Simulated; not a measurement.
**Run report: Hf, single-point calculation (part 1 of 2)**

The run: single-point calculation of Hf (slab, 6 atoms in the cell). Method and program: DFT, PBEsol, all-electron LAPW, scalar-relativistic, no spin polarisation.

Figures and captions count atoms from 1; the log counts them from 0 in places.

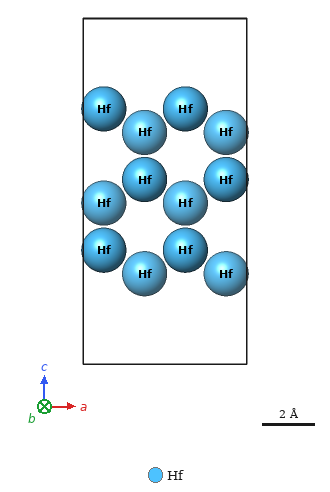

Figure 1. The structure as given in the input (spheres-only view of the 2 × 1 repeat of the cell, with the vacuum cut short, along the b axis). An atom can appear more than once, as a periodic image.

## Summary

```tsv
quantity	value
outcome	converged
electrons in bands (core shells apart)	216
free energy	−2460757.5665 eV
Fermi energy	5.339 eV
electronic character	metal
largest force (length of the vector)	0.536 eV/Å
hardware	2 threads of Arm Neoverse V2, 24 GiB of memory available, shared host
wall time	4.8 min (CPU time 9.6 min)
peak memory	1.4 GiB
```

## Notes

Spin–orbit coupling is left out, which matters for Hf.

## The input
```yaml
crystal:
  lattice:
    - [3.1588656729, 0.0, 0.0]
    - [0.0, 4.9986711318, 0.0]
    - [0.0, 0.0, 22.3832]
  atoms:
    - { symbol: Hf, position: [0.75, 0.75, 0.3574108747] }
    - { symbol: Hf, position: [0.25, 0.25, 0.398150625] }
    - { symbol: Hf, position: [0.25, 0.75, 0.4796301248] }
    - { symbol: Hf, position: [0.75, 0.25, 0.5203698752] }
    - { symbol: Hf, position: [0.75, 0.75, 0.601849375] }
    - { symbol: Hf, position: [0.25, 0.25, 0.6425891253] }
kpoints:
  mp_grid: { grid: [10, 7, 1] }
scf:
  occupations: { method: fermi_dirac, width: 0.05 }
hamiltonian:
  xc: pbesol
  pseudopotentials: { kind: all_electron, lapw: { basis_error: 0.001 } }
output:
  forces: true
  stress: true
  eigenvalues: true
  populations: true
  dos: { projected: true, de: 0.2, e_range: [-14, 8] }
efield:
  axis: 3
  amplitude: 0
  dipole_correction: true
```

Launch command:
```bash
dft run input.yaml --threads 2 --pin off --max-ram 4096MiB --backend cpu --events-out ev --progress --plain --runs-dir out
```

## The program's output
```
Hf: projections on atomic orbitals take those of the free atom 1s2 2s2 2p6 3s2 3p6 3d10 4s2 4p6 4d10 4f14 5s2 5p6 5d2 6s2, of charge +0.00 (hamiltonian.pseudopotentials.projection_atoms)
LAPW: plane waves up to 7.572 Å⁻¹, error target 1.0e-3 eV per atom; small_component_spin mean_spin; Hf in spheres of 1.547 Å, 36 of its electrons in bands, Dirac shells [] (how accurate: hamiltonian.pseudopotentials.lapw.basis_error, Limitations)
Engine: dft, aarch64-unknown-linux-gnu
Pseudopotentials: kind: all_electron
Pseudopotential: Hf, LAPW, valence charge 36, lapw/all_electron/scalar/gaussian/Hf, Koelling and Harmon's equation, gaussian nucleus
Functional definition: PBEsol
  exchange = pbesol_x
  correlation = pbesol_c
Crystal: 6 atoms, lattice volume = 353.434 Å³
Basis set: ecut = 218.43164806129263 eV, 2575 PW (Γ), exchange–correlation at level 2
Bands: 130, of which v1, the nominal top of the filled ones, is band 108 counted from 1 (107 counted from 0)
Symmetry: 4 space group operations
k-points: 24 of 70
Non-local potential: Hf, projectors of the file, none
Initial density: superposition of atomic densities (neutral atoms: chi_scale 0, normalization atom)
Initial wavefunctions: plane waves of lowest kinetic energy (no species holds an atomic orbital)
Functional: x = pbesol(κ = 0.804, μ = 0.12345679012345678), c = pbesol(β = 0.046)
iter 1 solved again at ethr=1.71e-2 eV; its pass at ethr=1.00e-1 eV (dr2=3.70e1 eV) is discarded
SCF iter   1: F=—  HF=-2460761.318513 eV  |F-HF|=—  |Δ(HF+E_count)|=         —  Δρ=2.61e-2  dr2=3.70e1  ethr=1.71e-2  p=-0.000 e·Å  D=-1.39e-14 V/Å  ΔV_dip=0.00 eV  dr2_dipole=1.38e-25  V_vac-E_F(+/−)=6.68/6.68 eV  ⟨swp⟩=2.0  Hψ=19699  notcnv=0
efield: sawtooth ramp at fractional position 0.9500 (placed from the atoms, in the widest stretch of the axis that holds none; the zero of the levels goes with the place), width 0.1000; the density the first Hamiltonian is built on has a dipole p = -0.000 e·Å; the dipole correction subtracts the counter field D = -1.18e-13 V/Å, which shifts the + side's vacuum level by +0.00 eV against the − side's; the planar-averaged density in the ramp window peaks in size at 2.6e-6 e/Å³
preconditioner: auto → LDOS  [metal: Δε(μ)=0.037 eV  Ē_g=17.459 eV  σ=0.050 eV  W_gap=0.18  n_scr=96 (ndim 8)  ℏωp=23.7 eV  f_vac=0.580  D(μ)=7.67/eV (n_scr^D=36)  β→1.0]
SCF iter   2: F=—  HF=-2460760.957323 eV  |F-HF|=—  |Δ(HF+E_count)|=   3.61e-1  Δρ=2.75e-2  dr2=3.83e1  ethr=1.71e-2  p=-0.000 e·Å  D=-5.25e-8 V/Å  ΔV_dip=0.00 eV  dr2_dipole=4.66e-11  V_vac-E_F(+/−)=2.00/2.00 eV  ⟨swp⟩=3.0  Hψ=9815  notcnv=0
iter 3 solved again at ethr=2.41e-4 eV; its pass at ethr=1.71e-2 eV (dr2=5.22e-1 eV) is discarded
SCF iter   3: F=—  HF=-2460757.581367 eV  |F-HF|=—  |Δ(HF+E_count)|=    3.38e0  Δρ=6.44e-3  dr2=5.22e-1  ethr=2.41e-4  p=-0.000 e·Å  D=-2.58e-7 V/Å  ΔV_dip=0.00 eV  dr2_dipole=2.29e-12  V_vac-E_F(+/−)=3.74/3.74 eV  ⟨swp⟩=2.1  Hψ=15872  notcnv=0
SCF iter   4: F=—  HF=-2460757.571913 eV  |F-HF|=—  |Δ(HF+E_count)|=         —  Δρ=1.87e-3  dr2=9.33e-3  ethr=2.41e-4  p=-0.000 e·Å  D=-3.71e-7 V/Å  ΔV_dip=0.00 eV  dr2_dipole=1.50e-12  V_vac-E_F(+/−)=3.81/3.81 eV  ⟨swp⟩=2.0  Hψ=9889  notcnv=0
the basis was enlarged: its passes take 2.1 MiB over the memory plan, 2 of 2 planned eigensolver slots
SCF iter   5: F=—  HF=-2460757.571583 eV  |F-HF|=—  |Δ(HF+E_count)|=   3.30e-4  Δρ=1.01e-3  dr2=2.59e-2  ethr=4.32e-6  p=-0.000 e·Å  D=-2.51e-7 V/Å  ΔV_dip=0.00 eV  dr2_dipole=2.81e-12  V_vac-E_F(+/−)=3.77/3.77 eV  ⟨swp⟩=3.0  Hψ=9577  notcnv=0
SCF iter   6: F=—  HF=-2460757.566075 eV  |F-HF|=—  |Δ(HF+E_count)|=   5.51e-3  Δρ=5.29e-4  dr2=3.43e-3  ethr=4.32e-6  p=-0.000 e·Å  D=-2.00e-7 V/Å  ΔV_dip=0.00 eV  dr2_dipole=2.04e-12  V_vac-E_F(+/−)=3.82/3.82 eV  ⟨swp⟩=2.4  Hψ=9444  notcnv=0
SCF iter   7: F=—  HF=-2460757.566345 eV  |F-HF|=—  |Δ(HF+E_count)|=   2.70e-4  Δρ=2.12e-4  dr2=1.26e-4  ethr=1.59e-6  p=-0.000 e·Å  D=-1.30e-7 V/Å  ΔV_dip=0.00 eV  dr2_dipole=9.29e-13  V_vac-E_F(+/−)=3.84/3.84 eV  ⟨swp⟩=2.5  Hψ=9468  notcnv=0
SCF iter   8: F=—  HF=-2460757.566445 eV  |F-HF|=—  |Δ(HF+E_count)|=   9.91e-5  Δρ=9.18e-5  dr2=1.96e-5  ethr=5.85e-8  p=-0.000 e·Å  D=-7.72e-8 V/Å  ΔV_dip=0.00 eV  dr2_dipole=1.78e-13  V_vac-E_F(+/−)=3.85/3.85 eV  ⟨swp⟩=3.0  Hψ=9670  notcnv=0
SCF iter   9: F=—  HF=-2460757.566469 eV  |F-HF|=—  |Δ(HF+E_count)|=   2.43e-5  Δρ=3.20e-5  dr2=4.69e-6  ethr=9.07e-9  p=-0.000 e·Å  D=-3.85e-8 V/Å  ΔV_dip=0.00 eV  dr2_dipole=9.66e-15  V_vac-E_F(+/−)=3.85/3.85 eV  ⟨swp⟩=3.0  Hψ=9761  notcnv=0
SCF iter  10: F=—  HF=-2460757.566471 eV  |F-HF|=—  |Δ(HF+E_count)|=   1.83e-6  Δρ=1.36e-5  dr2=7.45e-7  ethr=2.17e-9  p=-0.000 e·Å  D=-2.27e-8 V/Å  ΔV_dip=0.00 eV  dr2_dipole=1.08e-16  V_vac-E_F(+/−)=3.85/3.85 eV  ⟨swp⟩=3.0  Hψ=9554  notcnv=0
SCF iter  11: F=—  HF=-2460757.566471 eV  |F-HF|=—  |Δ(HF+E_count)|=   2.36e-7  Δρ=6.33e-6  dr2=2.30e-7  ethr=3.45e-10  p=-0.000 e·Å  D=-1.38e-8 V/Å  ΔV_dip=0.00 eV  dr2_dipole=7.32e-18  V_vac-E_F(+/−)=3.85/3.85 eV  ⟨swp⟩=3.0  Hψ=9581  notcnv=0
SCF iter  12: F=-2460757.566471 eV  HF=-2460757.566471 eV  |F-HF|=3.21e-8  |Δ(HF+E_count)|=   1.66e-7  Δρ=1.72e-6  dr2=8.20e-9  ethr=1.07e-10  p=-0.000 e·Å  D=-6.70e-9 V/Å  ΔV_dip=0.00 eV  dr2_dipole=9.33e-17  V_vac-E_F(+/−)=3.85/3.85 eV  ⟨swp⟩=3.0  Hψ=9609  notcnv=0
SCF 1 converged in 12 iterations: F = -2460757.566471 eV  dr2 = 8.20e-9
```

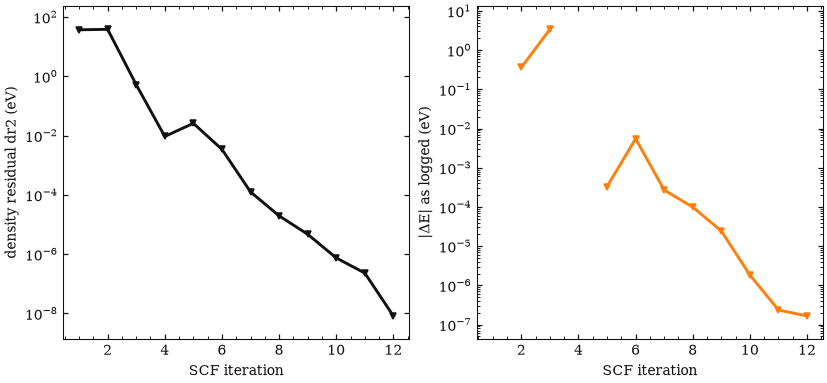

Figure 2. Convergence of the self-consistent field: density residual dr2 and size of the energy change against the SCF iteration. The residual comes down, with one marked jump up, by a factor of about 3, at step 5.

```
SCF converged after 12 iterations
Free energy (F): -2460757.566471 eV
Harris-Foulkes:  -2460757.566471 eV  (|F-HF|=3.21e-8)
Internal energy: -2460757.499130 eV  (E = F + TS)
E sigma→0 (E₀):  -2460757.532801 eV
Entropy (-TS):   -0.067341 eV (-11.223 meV/atom)
Fermi energy:    5.339027 eV
Dipole field:    D = -0.000000 V/Å  (p = -0.000000 e·Å, saw-weighted, corrected)
Work function:   Φ+ = 3.8506 eV   Φ− = 3.8506 eV
Levels:          The Fermi level and band energies are counted from a zero that moves with the ramp; work functions are not
--- Per-component energies (eV) ---
  E_band       = -13825.367169
  E_kinetic    = 2737797.483999
  E_xc         = -49738.837157
  E_efield     = 0.000000  (sawtooth field / dipole correction)
  E_electrostatic = -5148816.145972  (all electrons and nuclei)
  E_smearing   = -0.067341  (= −TS)
  E_closure    = 0.000000  (closes the sum)
  E_atoms      = -2460714.227277  (free atoms, spherical and without spin; not in F)
  Σ components = -2460757.566471   (vs F -2460757.566471, Δ=0.00e0)
  Basis errors (estimates in eV, not in F): energy 3.1e-4 per atom: plane waves 2.8e-4 (1.6e-4 summed), levels above the bands 4.0e-46, relativity 4.4e-8, radial functions 3.1e-5, core shells 2.6e-7; eigenvalues (radial functions only) 6.2e-7; not estimated: angular momenta, meshes, grids; target (lapw.basis_error) 1.0e-3; muffin-tin radii Hf 1.547 Å
--- Forces (eV/Å), atoms counted from 1 ---
  atom   1  Hf    -0.00000000     0.00000000     0.53603469
  atom   2  Hf    -0.00000000     0.00000000     0.13597692
  atom   3  Hf     0.00000000     0.00000000    -0.33871280
  atom   4  Hf    -0.00000000    -0.00000000     0.33871282
  atom   5  Hf     0.00000000    -0.00000000    -0.13597693
  atom   6  Hf     0.00000000    -0.00000000    -0.53603470
  max |Σ_I F_I| component: 7.69e-9 eV/Å
--- Stress (GPa, compression-positive) ---
       -2.501865       0.000000       0.000000
        0.000000      -1.882544       0.000000
        0.000000       0.000000      -1.690163
  P = ⅓ Tr σ = -2.0249 GPa (-20.249 kbar)
--- Band table (eV; the first three rows and the last of 24) ---
  k-point 0: bands = ["-196.2975", "-196.2975", "-196.2919", "-196.2919", "-196.2557", "-196.2557", "-196.2357", "-196.2357", "-196.2280", "-196.2280", "-195.8244", "-195.8244", "-195.8138", "-195.8138", "-195.8068", "-195.8068", "-195.7909", "-195.7909", "-195.7888", "-195.7888", "-195.7738", "-195.7738", "-195.7702", "-195.7702", "-195.7676", "-195.7676", "-195.7444", "-195.7444", "-195.7412", "-195.7412", "-56.9612", "-56.9612", "-56.5286", "-56.5071", "-56.4807", "-56.4464", "-25.8098", "-25.8094", "-25.7998", "-25.7695", "-25.5368", "-25.3620", "-25.3103", "-25.3032", "-25.2252", "-25.0790", "-25.0502", "-25.0271", "-24.9697", "-24.9690", "-24.9291", "-24.9149", "-24.8174", "-24.8003", "-7.0005", "-7.0005", "-6.9958", "-6.9958", "-6.9480", "-6.9479", "-6.9473", "-6.9472", "-6.9303", "-6.9303", "-6.9078", "-6.9078", "-6.8785", "-6.8785", "-6.5256", "-6.5225", "-6.5129", "-6.5112", "-6.5012", "-6.4964", "-6.4954", "-6.4951", "-6.4912", "-6.4885", "-6.4795", "-6.4788", "-6.4788", "-6.4776", "-6.4707", "-6.4704", "-6.4620", "-6.4535", "-6.4502", "-6.4469", "-6.4412", "-6.4411", "-6.4390", "-6.4353", "-6.4318", "-6.4274", "-6.4038", "-6.3978", "-1.6212", "-0.2222", "1.2464", "2.0374", "2.6525", "2.9406", "3.4225", "4.6619", "4.7008", "4.7259", "5.3227", "5.5377", "5.9528", "6.2542", "6.3521", "6.6421", "6.7720", "6.8363", "6.8961", "6.9377", "6.9774", "6.9925", "7.1851", "7.5723", "7.7052", "7.8541", "8.1177", "8.4974", "8.9308", "8.9856", "9.0340", "9.7962", "10.2787", "10.5767"]
  k-point 1: bands = ["-196.2975", "-196.2975", "-196.2919", "-196.2919", "-196.2557", "-196.2557", "-196.2357", "-196.2357", "-196.2280", "-196.2280", "-195.8244", "-195.8244", "-195.8138", "-195.8138", "-195.8068", "-195.8068", "-195.7909", "-195.7909", "-195.7888", "-195.7888", "-195.7738", "-195.7738", "-195.7702", "-195.7702", "-195.7676", "-195.7676", "-195.7444", "-195.7444", "-195.7412", "-195.7412", "-56.9609", "-56.9609", "-56.5263", "-56.5073", "-56.4806", "-56.4493", "-25.8325", "-25.8207", "-25.7591", "-25.7321", "-25.5533", "-25.3156", "-25.3046", "-25.2982", "-25.2763", "-25.0624", "-25.0320", "-25.0232", "-25.0174", "-24.9755", "-24.9296", "-24.8941", "-24.8536", "-24.8094", "-7.0003", "-7.0003", "-6.9959", "-6.9958", "-6.9480", "-6.9480", "-6.9474", "-6.9473", "-6.9305", "-6.9304", "-6.9078", "-6.9078", "-6.8786", "-6.8786", "-6.5255", "-6.5232", "-6.5125", "-6.5120", "-6.4983", "-6.4966", "-6.4965", "-6.4949", "-6.4909", "-6.4879", "-6.4879", "-6.4797", "-6.4774", "-6.4701", "-6.4696", "-6.4695", "-6.4611", "-6.4610", "-6.4527", "-6.4479", "-6.4444", "-6.4387", "-6.4361", "-6.4344", "-6.4297", "-6.4254", "-6.4039", "-6.3986", "-1.4340", "-0.0693", "1.2801", "1.9505", "2.6729", "2.8272", "3.5982", "4.3590", "4.5698", "4.7508", "5.4584", "5.5612", "6.0070", "6.0957", "6.3541", "6.4004", "6.6649", "6.7177", "6.7864", "6.8580", "6.8689", "6.8710", "7.0708", "7.6507", "7.9129", "8.2432", "8.3667", "8.5105", "8.8994", "9.0925", "9.1626", "9.8335", "10.3655", "10.4749"]
```
